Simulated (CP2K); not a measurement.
# 2-formylpyrrole: bond lengths and angles

2-formylpyrrole (C₅H₅NO), its geometry optimised with PBE in CP2K. Hydrogen atoms carry no label.

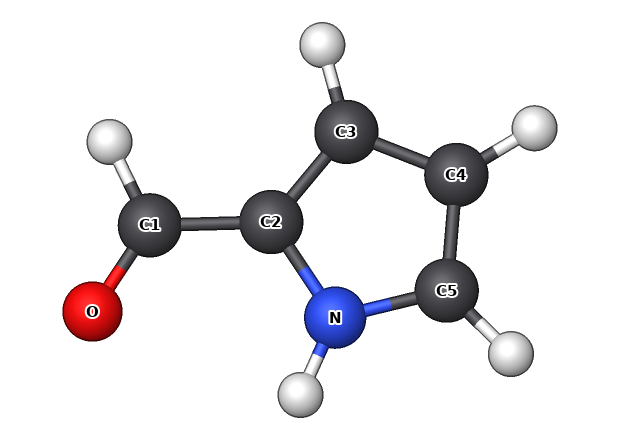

All atoms other than hydrogen lie in one plane, to within 0.01 Å. Among the bonds without hydrogen the shortest is an O–C bond with 1.238 Å, the longest a C–C bond with 1.446 Å.

| bond | length (Å) |
| --- | --- |
| O–C1 | 1.238 |
| C1–C2 | 1.446 |
| C2–C3 | 1.401 |
| C2–N | 1.383 |
| C3–C4 | 1.411 |
| C4–C5 | 1.395 |
| C5–N | 1.364 |

| angle | degrees |
| --- | --- |
| O–C1–C2 | 124.7 |
| C1–C2–C3 | 130.9 |
| C1–C2–N | 122.2 |
| C3–C2–N | 107.0 |
| C2–C3–C4 | 107.7 |
| C3–C4–C5 | 107.2 |
| C4–C5–N | 108.1 |
| C2–N–C5 | 110.0 |

Run time: 2.6 min on 2 threads of Arm Neoverse V1, shared host (CP2K, relaxation, PBE, C5H5NO, 12 atoms, basis TZV2P-MOLOPT).
